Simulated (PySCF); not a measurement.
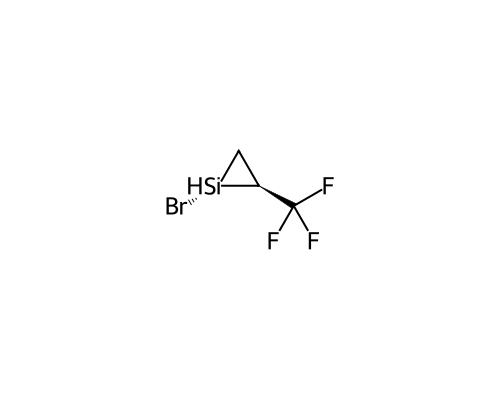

The computed structure is the end point of a GFN2-xTB optimisation. No frequency run is at hand to confirm it as a minimum. Level of theory: PBE0/def2-SVPD, gas phase (PySCF 2.14.0). Excitations: vertical, linear response.

What does the calculation give?

The species is C3H4BrF3Si (`FC(F)(F)[C@@H]1C[Si@H]1Br`).
- dipole moment: 1.95 D
- HOMO energy (Kohn–Sham orbital): −7.70 eV
- LUMO energy (Kohn–Sham orbital): −0.65 eV
- HOMO–LUMO gap: 7.06 eV
- mean static polarisability: 83.9 bohr³
- lowest vertical singlet excitation: 5.72 eV
- its oscillator strength: 0.004
- brightest of the 6 lowest singlets: 6.44 eV
- its oscillator strength: 0.11

The geometry is semi-empirical. Around Br, Si such bond lengths and angles can be off by a tenth of an ångström or more and by several degrees, and values that hang on the shape move with them.

Cost: the TDDFT PBE0/def2-SVPD run behind this (12 atoms in its input) took 67 s of wall time on one thread of Arm Neoverse N1, with a peak memory of 0.89 GiB. The host was shared, so the time is rough.
